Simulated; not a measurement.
**Au(100) / 1 layer MgO / Ag(100): current against voltage**

How much leaks through the barrier in Au(100) / 1 layer MgO / Ag(100)?

Calculated with an electronic-structure code; plane-wave DFT, PBE+D3(BJ), PAW files; relaxation of a short slab with its lowest layers held; PAW set soft_1, in the first sound run; inputs show where later runs differ.

**1. Set-up**

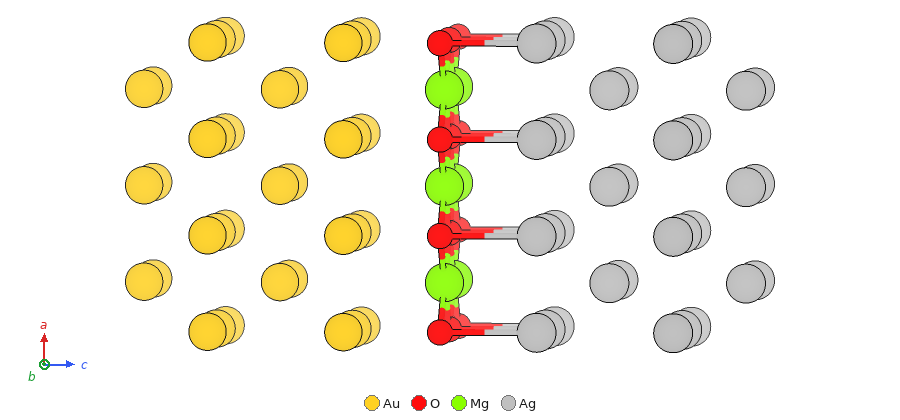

The starting structure, seen from the side, with the c axis across the page (gold yellow, oxygen red, magnesium green, silver light grey). 3×2×1 cells are drawn. Some periodic images of atoms are drawn too.

The cell holds 10 atoms: 4 Au, 1 O, 1 Mg and 4 Ag. Its edges and angles: a = 2.884 Å, b = 2.884 Å, c = 33.071 Å, α = 90.0°, β = 90.0°, γ = 90.0°. It derives from MgO and Ag and Au. Vacuum lies along c.

**2. Relaxing the junction's middle**

The distances at the junction aren't known in advance. A short slab of four layers a side finds them cheaply; its lowest layers are held. D3(BJ) dispersion is added in case the barrier binds weakly; it also acts between the metal's atoms, where it tends to overbind.

input.yaml reads:

```yaml
crystal:
  lattice:
    - [2.8837582304, 0.0, 0.0]
    - [0.0, 2.8837582304, 0.0]
    - [0.0, 0.0, 33.0705947839]
  atoms:
    - { symbol: Au, position: [0.5, 0.5, 0.1814300601] }
    - { symbol: Au, position: [0.0, 0.0, 0.243089822] }
    - { symbol: Au, position: [0.5, 0.5, 0.3047495839] }
    - { symbol: Au, position: [0.0, 0.0, 0.3664093458] }
    - { symbol: O, position: [0.0, 0.0, 0.4541005415] }
    - { symbol: Mg, position: [0.5, 0.5, 0.4541005415] }
    - { symbol: Ag, position: [0.0, 0.0, 0.5417917373] }
    - { symbol: Ag, position: [0.5, 0.5, 0.6038127948] }
    - { symbol: Ag, position: [0.0, 0.0, 0.6658338523] }
    - { symbol: Ag, position: [0.5, 0.5, 0.7278549098] }
kpoints:
  mp_grid: { grid: [9, 9, 1] }
hamiltonian:
  xc: pbe
  dispersion: d3bj
  pseudopotentials: { kind: paw, paw: { folder: soft_1 } }
scf:
  occupations: { method: fermi_dirac, width: 0.1 }
relax:
  f_tol: 0.03
  max_steps: 80
  constraints: [{ sites: [0, 1] }]
output:
  write_potential: true
  write_density: true
  volumetric_format: npy
```

Command:

```sh
dft run input.yaml --threads 4 --pin off --max-ram 15360MiB --backend cpu --events-out ev --progress --plain --runs-dir out
```

Numbers of over 12 decimals in the logs are rounded to 6 here.

What it wrote:

```text
Engine: dft, aarch64-unknown-linux-gnu
Pseudopotentials: kind: paw
Pseudopotential: Au, paw, valence charge 19, recommended cutoff 420 eV (normal), soft_1/Au.paw
Pseudopotential: O, paw, valence charge 6, recommended cutoff 420 eV (normal), soft_1/O.paw
Pseudopotential: Mg, paw, valence charge 10, recommended cutoff 420 eV (normal), soft_1/Mg.paw
Pseudopotential: Ag, paw, valence charge 19, recommended cutoff 420 eV (normal), soft_1/Ag.paw
Functional definition: PBE
  parameter kappa = 0.804
  parameter beta = 0.066725
  exchange = pbe_x(kappa = kappa, mu = beta*pi^2/3)
  correlation = pbe_c(beta = beta)
Crystal: 10 atoms, lattice volume = 275.017 Å³
Basis set: ecut = 420 eV, 5339 PW (Γ), exchange–correlation on 40×40×450 points (8 copies of the dense FFT grid, shifted against one another)
Bands: 101, of which v1, the nominal top of the filled ones, is band 84 counted from 1 (83 counted from 0)
Symmetry: 8 space group operations
Space group: P4mm (ITA 99), of the structure as read, at distance tolerance 6.5e-5 Å
k-points: 15 of 81
Non-local potential: Au, projectors of the file, l = 0: 3, l = 1: 2, l = 2: 2, l = 3: 1
Non-local potential: O, projectors of the file, l = 0: 2, l = 1: 2, l = 2: 1
Non-local potential: Mg, projectors of the file, l = 0: 3, l = 1: 2, l = 2: 1
Non-local potential: Ag, projectors of the file, l = 0: 3, l = 1: 2, l = 2: 2, l = 3: 1
PAW form: soft (Blöchl's): semilocal exchange-correlation on the pseudo side does not see the compensation charge
PAW one-centre angular grid: Au, 590 points (default); XC on 64 Gauss nodes
PAW one-centre angular grid: O, 110 points (default); XC on 64 Gauss nodes
PAW one-centre angular grid: Mg, 110 points (default); XC on 64 Gauss nodes
PAW one-centre angular grid: Ag, 590 points (default); XC on 64 Gauss nodes
Initial density: superposition of atomic densities (neutral atoms: chi_scale 0, normalization atom)
Initial wavefunctions: pseudopotential atomic-orbital guess
Functional: x = pbe(κ = 0.804, μ = 0.219515), c = pbe(β = 0.066725)
SCF iter   1: F=—  HF=-85468.907272 eV  |F-HF|=—  |Δ(HF+E_count)|=         —  Δρ=7.41e-2  dr2=2.89e1  ethr=3.10e-3  ⟨swp⟩=6.5  Hψ=5998  notcnv=0  defer=36
preconditioner: auto → LDOS  [metal: Δε(μ)=0.047 eV  Ē_g=9.352 eV  σ=0.100 eV  W_gap=0.12  n_scr=78 (ndim 8)  ℏωp=21.9 eV  f_vac=0.366  D(μ)=3.08/eV (n_scr^D=14)  β→1.0]
SCF iter   2: F=—  HF=-85468.207223 eV  |F-HF|=—  |Δ(HF+E_count)|=   7.00e-1  Δρ=8.85e-2  dr2=2.33e1  ethr=3.10e-3  ⟨swp⟩=3.9  Hψ=3579  notcnv=0  defer=112
SCF iter   3: F=—  HF=-85463.965373 eV  |F-HF|=—  |Δ(HF+E_count)|=    4.24e0  Δρ=8.75e-3  dr2=9.09e-1  ethr=3.10e-3  ⟨swp⟩=2.7  Hψ=2947  notcnv=0  defer=106
SCF iter   4: F=—  HF=-85463.843544 eV  |F-HF|=—  |Δ(HF+E_count)|=   1.22e-1  Δρ=5.25e-3  dr2=1.21e-1  ethr=5.41e-4  ⟨swp⟩=2.2  Hψ=2192  notcnv=0  defer=113
SCF iter   5: F=—  HF=-85463.821567 eV  |F-HF|=—  |Δ(HF+E_count)|=   2.20e-2  Δρ=1.80e-3  dr2=8.26e-3  ethr=7.19e-5  ⟨swp⟩=2.0  Hψ=2302  notcnv=0  defer=111
SCF iter   6: F=—  HF=-85463.819702 eV  |F-HF|=—  |Δ(HF+E_count)|=   1.86e-3  Δρ=5.46e-4  dr2=8.43e-4  ethr=4.91e-6  ⟨swp⟩=2.3  Hψ=2663  notcnv=0  defer=111
SCF iter   7: F=—  HF=-85463.819776 eV  |F-HF|=—  |Δ(HF+E_count)|=   7.41e-5  Δρ=1.94e-4  dr2=1.46e-4  ethr=5.02e-7  ⟨swp⟩=2.3  Hψ=2360  notcnv=0  defer=111
SCF iter   8: F=-85463.819792 eV  HF=-85463.819806 eV  |F-HF|=1.41e-5  |Δ(HF+E_count)|=   3.00e-5  Δρ=4.34e-5  dr2=2.04e-5  ethr=1.34e-8  ⟨swp⟩=11.0  Hψ=13295  notcnv=0
SCF 1 converged in 8 iterations: F = -85463.819792 eV  dr2 = 2.04e-5
  greatest PAW one-centre occupation: 1.001 electrons in one spin orbital (limit 2), on the Ag atom at site 7 (counted from 0), in its partial waves of l = 0
relax step   1: F+E_penalty+E_count = -85463.81979171 eV  Δ(F+E_penalty+E_count) = +0.000e0 eV  max|allowed force component| = 4.309e-1 eV/Å  Δτ_max = 0.0000 Å  (8 SCF iters, dr2 threshold 2.25e-5 eV, accepted)
Initial density: handed on by an earlier stage of this run
Initial wavefunctions: those handed on with the density
iter 1 solved again at ethr=1.27e-4 eV; its pass at ethr=3.10e-3 eV (dr2=2.14e-1 eV) is discarded
SCF iter   1: F=—  HF=-85463.949157 eV  |F-HF|=—  |Δ(HF+E_count)|=         —  Δρ=6.06e-3  dr2=2.08e-1  ethr=1.27e-4  ⟨swp⟩=1.5  Hψ=5456  notcnv=0  defer=108
preconditioner: auto → LDOS  [metal: Δε(μ)=0.137 eV  Ē_g=9.609 eV  σ=0.100 eV  W_gap=0.33  n_scr=78 (ndim 8)  ℏωp=21.9 eV  f_vac=0.365  D(μ)=1.97/eV (n_scr^D=10)  β→1.0]
SCF iter   2: F=—  HF=-85463.947387 eV  |F-HF|=—  |Δ(HF+E_count)|=   1.77e-3  Δρ=4.56e-3  dr2=1.75e-1  ethr=1.24e-4  ⟨swp⟩=2.0  Hψ=2579  notcnv=0  defer=108
SCF iter   3: F=—  HF=-85463.914607 eV  |F-HF|=—  |Δ(HF+E_count)|=   3.28e-2  Δρ=1.11e-3  dr2=5.84e-3  ethr=1.04e-4  ⟨swp⟩=2.0  Hψ=2805  notcnv=0  defer=111
SCF iter   4: F=—  HF=-85463.913156 eV  |F-HF|=—  |Δ(HF+E_count)|=   1.45e-3  Δρ=3.48e-4  dr2=4.84e-4  ethr=3.48e-6  ⟨swp⟩=3.0  Hψ=2917  notcnv=0  defer=112
SCF iter   5: F=—  HF=-85463.913087 eV  |F-HF|=—  |Δ(HF+E_count)|=   6.92e-5  Δρ=8.64e-5  dr2=4.26e-5  ethr=2.88e-7  ⟨swp⟩=2.5  Hψ=2163  notcnv=0  defer=112
SCF iter   6: F=-85463.913082 eV  HF=-85463.913085 eV  |F-HF|=3.02e-6  |Δ(HF+E_count)|=   1.56e-6  Δρ=3.20e-5  dr2=4.61e-6  ethr=6.91e-9  ⟨swp⟩=12.0  Hψ=14352  notcnv=0
SCF 2 converged in 6 iterations: F = -85463.913082 eV  dr2 = 4.61e-6
relax step   2: F+E_penalty+E_count = -85463.91308231 eV  Δ(F+E_penalty+E_count) = -9.329e-2 eV  max|allowed force component| = 3.607e-1 eV/Å  Δτ_max = 0.1949 Å  (6 SCF iters, dr2 threshold 1.16e-5 eV, accepted)
SCF iter   1: F=—  HF=-85464.017228 eV  |F-HF|=—  |Δ(HF+E_count)|=         —  Δρ=6.11e-3  dr2=1.52e-1  ethr=1.87e-3  ⟨swp⟩=5.9  Hψ=3785  notcnv=0  defer=89
preconditioner: auto → LDOS  [metal: Δε(μ)=0.152 eV  Ē_g=9.631 eV  σ=0.100 eV  W_gap=0.36  n_scr=78 (ndim 8)  ℏωp=21.9 eV  f_vac=0.371  D(μ)=1.85/eV (n_scr^D=10)  β→1.0]
SCF iter   2: F=—  HF=-85464.005976 eV  |F-HF|=—  |Δ(HF+E_count)|=   1.13e-2  Δρ=5.34e-3  dr2=1.41e-1  ethr=9.07e-5  ⟨swp⟩=2.7  Hψ=2980  notcnv=0  defer=109
SCF iter   3: F=—  HF=-85463.975412 eV  |F-HF|=—  |Δ(HF+E_count)|=   3.06e-2  Δρ=1.31e-3  dr2=5.25e-3  ethr=8.41e-5  ⟨swp⟩=2.1  Hψ=2385  notcnv=0  defer=109
SCF iter   4: F=—  HF=-85463.974443 eV  |F-HF|=—  |Δ(HF+E_count)|=   9.70e-4  Δρ=8.83e-4  dr2=1.93e-3  ethr=3.12e-6  ⟨swp⟩=2.9  Hψ=3055  notcnv=0  defer=106
SCF iter   5: F=—  HF=-85463.974024 eV  |F-HF|=—  |Δ(HF+E_count)|=   4.18e-4  Δρ=3.75e-4  dr2=3.59e-4  ethr=1.15e-6  ⟨swp⟩=2.0  Hψ=2198  notcnv=0  defer=106
SCF iter   6: F=—  HF=-85463.973935 eV  |F-HF|=—  |Δ(HF+E_count)|=   8.89e-5  Δρ=1.01e-4  dr2=2.59e-5  ethr=2.14e-7  ⟨swp⟩=2.0  Hψ=2527  notcnv=0  defer=106
SCF iter   7: F=-85463.973928 eV  HF=-85463.973928 eV  |F-HF|=5.92e-7  |Δ(HF+E_count)|=   6.83e-6  Δρ=1.93e-5  dr2=1.01e-6  ethr=4.84e-9  ⟨swp⟩=12.1  Hψ=13890  notcnv=0
SCF 3 converged in 7 iterations: F = -85463.973928 eV  dr2 = 1.01e-6
relax step   3: F+E_penalty+E_count = -85463.97392786 eV  Δ(F+E_penalty+E_count) = -6.085e-2 eV  max|allowed force component| = 2.608e-1 eV/Å  Δτ_max = 0.1904 Å  (7 SCF iters, dr2 threshold 8.13e-6 eV, accepted)
[...]
relax step   4: F+E_penalty+E_count = -85464.01989755 eV  Δ(F+E_penalty+E_count) = -4.597e-2 eV  max|allowed force component| = 6.560e-2 eV/Å  Δτ_max = 0.1919 Å  (6 SCF iters, dr2 threshold 3.56e-5 eV, accepted)
[...]
relax step   5: F+E_penalty+E_count = -85464.03065508 eV  Δ(F+E_penalty+E_count) = -1.076e-2 eV  max|allowed force component| = 4.052e-2 eV/Å  Δτ_max = 0.1751 Å  (8 SCF iters, accepted)
SCF iter   1: F=—  HF=-85464.032403 eV  |F-HF|=—  |Δ(HF+E_count)|=         —  Δρ=9.63e-4  dr2=3.20e-3  ethr=1.63e-5  ⟨swp⟩=3.2  Hψ=2978  notcnv=0  defer=108
preconditioner: auto → LDOS  [metal: Δε(μ)=0.144 eV  Ē_g=9.746 eV  σ=0.100 eV  W_gap=0.33  n_scr=78 (ndim 8)  ℏωp=21.9 eV  f_vac=0.383  D(μ)=1.85/eV (n_scr^D=10)  β→1.0]
SCF iter   2: F=—  HF=-85464.032304 eV  |F-HF|=—  |Δ(HF+E_count)|=   9.89e-5  Δρ=7.81e-4  dr2=3.50e-3  ethr=1.90e-6  ⟨swp⟩=2.5  Hψ=2705  notcnv=0  defer=108
SCF iter   3: F=—  HF=-85464.031448 eV  |F-HF|=—  |Δ(HF+E_count)|=   8.56e-4  Δρ=1.73e-4  dr2=1.05e-4  ethr=1.90e-6  ⟨swp⟩=2.0  Hψ=2108  notcnv=0  defer=108
SCF iter   4: F=—  HF=-85464.031423 eV  |F-HF|=—  |Δ(HF+E_count)|=   2.47e-5  Δρ=8.17e-5  dr2=2.02e-5  ethr=6.26e-8  ⟨swp⟩=3.0  Hψ=3108  notcnv=0  defer=108
SCF iter   5: F=—  HF=-85464.031203 eV  |F-HF|=—  |Δ(HF+E_count)|=   2.20e-4  Δρ=1.86e-5  dr2=1.45e-6  ethr=1.20e-8  ⟨swp⟩=2.0  Hψ=2561  notcnv=0  defer=108
SCF iter   6: F=—  HF=-85464.031203 eV  |F-HF|=—  |Δ(HF+E_count)|=   1.27e-7  Δρ=8.35e-6  dr2=1.83e-7  ethr=8.64e-10  ⟨swp⟩=2.0  Hψ=2368  notcnv=0  defer=108
SCF iter   7: F=-85464.031203 eV  HF=-85464.031203 eV  |F-HF|=5.21e-9  |Δ(HF+E_count)|=   8.35e-9  Δρ=1.55e-6  dr2=8.51e-9  ethr=5.95e-11  ⟨swp⟩=10.2  Hψ=10572  notcnv=0
SCF 6 converged in 7 iterations: F = -85464.031203 eV  dr2 = 8.51e-9
relax step   6: F+E_penalty+E_count = -85464.03120320 eV  Δ(F+E_penalty+E_count) = -5.481e-4 eV  max|allowed force component| = 1.239e-2 eV/Å  Δτ_max = 0.0224 Å  (7 SCF iters, accepted)
NSCF: frozen V_eff on 15 k-points
the band table was solved once a step of the walk had ended and its energy, with any forces and stress, was formed, with the checks that follow a solve (8002 applications of the Hamiltonian). They found nothing against the state; the energy, forces and stress were not computed again (output.eigenvalues in the input reference)
WARN: The input density's exchange-correlation potential varies sharply where the density is thin. Do not read a vacuum level from v_tot or v_xc, or from such a field of the output density. On a cell that repeats whose density bears no net charge and no dipole along the vacuum's axis use v_es (v_loc + v_h of the components); under efield.dipole_correction with no amplitude use v_es + v_field, which holds any external [...]
SCF converged after 7 iterations
Free energy (F): -85464.031203 eV
Harris-Foulkes:  -85464.031203 eV  (|F-HF|=5.21e-9)
Internal energy: -85463.967259 eV  (E = F + TS)
E sigma→0 (E₀):  -85463.999231 eV
Entropy (-TS):   -0.063944 eV (-6.394 meV/atom)
Fermi energy:    8.056458 eV
--- Per-component energies (eV) ---
  E_band       = -3728.982508
  E_kinetic    = 4423.996714
  E_local      = -278690.908336  (includes V_loc(G=0)·N_el)
  E_nonlocal   = 766.877282
  E_hartree    = 137710.854819
  E_xc         = -1594.999169
  E_vxc        = -1975.757674  (∫ρ·V_xc dr)
  E_paw        = -55213.284057  (= ΣΔE_a)
  E_vpaw       = -3674.915567  (= ΣTr[D̂ρ^β])
  E_aug_tail   = 0.008907  (compensation charges beyond the density's cutoff)
  E_ewald      = 107138.137098
  E_disp       = -4.650516  (pairwise vdW)
  E_smearing   = -0.063944  (= −TS)
  E_closure    = 0.000000  (closes the sum)
  Σ components = -85464.031203   (vs F -85464.031203, Δ=0.00e0)
--- Forces (eV/Å), atoms counted from 1 ---
  atom   1  Au     0.00000000     0.00000000    -0.15197112
  atom   2  Au     0.00000000     0.00000000     0.15630235
  atom   3  Au     0.00000000     0.00000000    -0.01138358
  atom   4  Au    -0.00000000     0.00000000     0.01238853
  atom   5  O      0.00000000     0.00000000    -0.01184369
  atom   6  Mg     0.00000000     0.00000000     0.00545699
  atom   7  Ag     0.00000000     0.00000000    -0.00545588
  atom   8  Ag    -0.00000000     0.00000000     0.00564563
  atom   9  Ag    -0.00000000     0.00000000    -0.00005751
  atom  10  Ag    -0.00000000     0.00000000     0.00101466
  max |Σ_I F_I| component: 9.64e-5 eV/Å
--- Band table (eV; the first three rows and the last of 15) ---
  k-point 0: bands = [... 80 lower, 5.6813, 5.9825, 5.9886, 6.3014, 6.3494, 6.3494, 7.2581, 8.5465, ... 13 higher]
  k-point 1: bands = [... 80 lower, 5.7629, 5.8919, 6.0421, 6.1742, 6.4006, 6.5927, 7.8003, 8.9563, ... 13 higher]
  k-point 2: bands = [... 80 lower, 5.6005, 5.7726, 6.1392, 6.3564, 6.5410, 7.3041, 8.8414, 9.7979, ... 13 higher]
  k-point 14: bands = [... 80 lower, 9.2155, 9.5780, 10.6397, 10.7545, 10.9923, 11.3052, 12.4423, 12.4932, ... 13 higher]
--- Relaxed structure (6 steps of the walk, 6 accepted, 0 SCFs on fresh bases) ---
  F+E_penalty+E_count = -85464.03120320 eV   max|allowed force component| = 1.239e-2 eV/Å
  atoms:
    - { symbol: Au, position: [0.500000, 0.500000, 0.181430] }
    - { symbol: Au, position: [0.0, 0.0, 0.243090] }
    - { symbol: Au, position: [0.500000, 0.500000, 0.305977] }
    - { symbol: Au, position: [0, 0.0, 0.368932] }
    - { symbol: O, position: [0, 0.0, 0.452223] }
    - { symbol: Mg, position: [0.500000, 0.500000, 0.444270] }
    - { symbol: Ag, position: [0, 0.0, 0.524051] }
    - { symbol: Ag, position: [0.500000, 0.500000, 0.585404] }
    - { symbol: Ag, position: [0, 0.0, 0.647899] }
    - { symbol: Ag, position: [0.500000, 0.500000, 0.709495] }
```

Wall time 68 s (4 threads of Arm Neoverse V1, shared host); peak memory 1 GiB; 4.5 min of CPU time.

Relaxation path:

```tsv
step	energy less that of the first step (eV)	largest force component (eV/Å)
1	0.0000	0.4309
2	-0.0933	0.3607
3	-0.1541	0.2608
4	-0.2001	0.0656
5	-0.2109	0.0405
6	-0.2114	0.0124
```

Forces are held to the 8 operations that the run works with; a distortion that breaks them can't arise in this run.

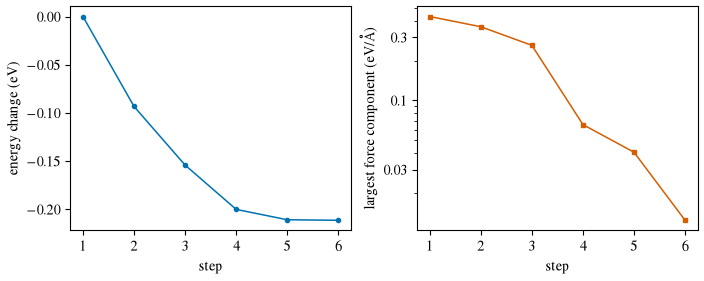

Energy and largest force along the relaxation.

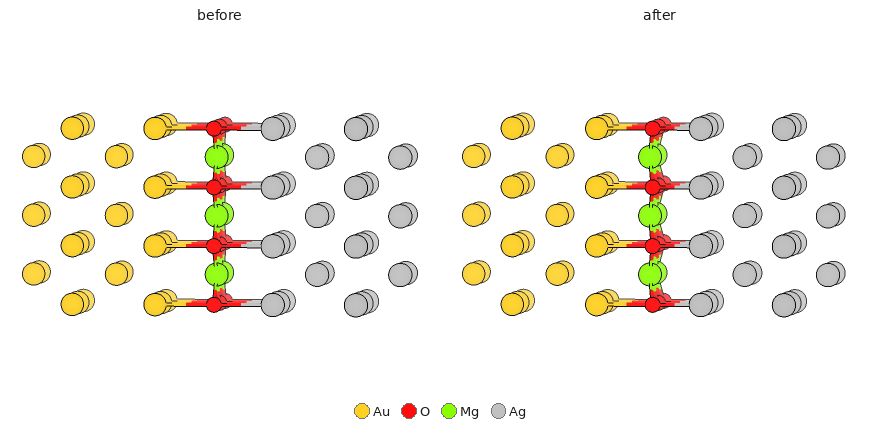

The structure before and after the relaxation, drawn at the same scale.

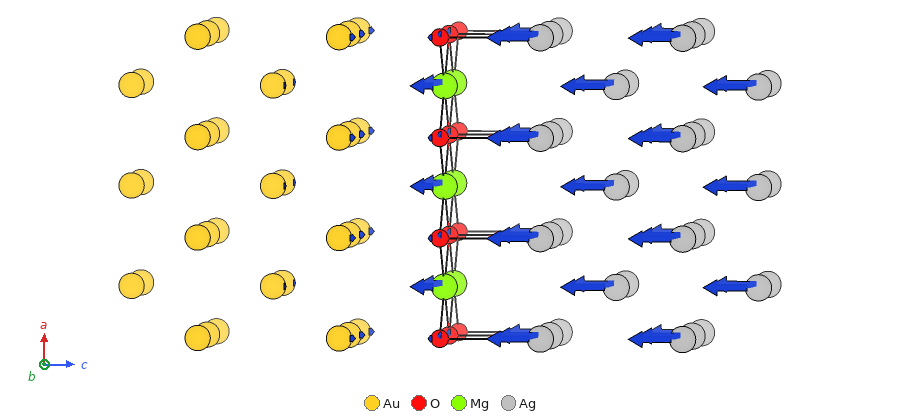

Displacements in the relaxation, exaggerated; the longest in the cell stands for 0.61 Å. 3×2×1 cells are drawn. Some periodic images of atoms are drawn too.

The atoms that moved most (Å):

```tsv
atom	dx	dy	dz	length
Ag8	0.000	0.000	-0.609	0.609
Ag10	0.000	0.000	-0.607	0.607
Ag9	0.000	0.000	-0.593	0.593
Ag7	0.000	0.000	-0.587	0.587
Mg6	0.000	0.000	-0.325	0.325
Au4	0.000	0.000	0.083	0.083
O5	0.000	0.000	-0.062	0.062
Au3	0.000	0.000	0.041	0.041
```

This step gave:

```yaml
free_energy: -85464.0312 eV
energy_at_zero_smearing: -85463.9992 eV
fermi_energy: 8.056 eV
```

One spacing between layers goes from 2.90 Å at the start to 2.38 Å. The largest force component on a free atom ends at 0.012 eV/Å, under the tolerance of 0.03, after 6 steps.

(Part 1 of 2 ends here.)

[Logs are printed without paths, hosts, clocks, repeated set-up lines and the standing remarks that a program may print on its own settings, such as how far it seeks lower states.]

[Hosts, paths, dates, database ids (printed as entryN), source tags and the programs' standing remarks are cut or masked in the printed files.]
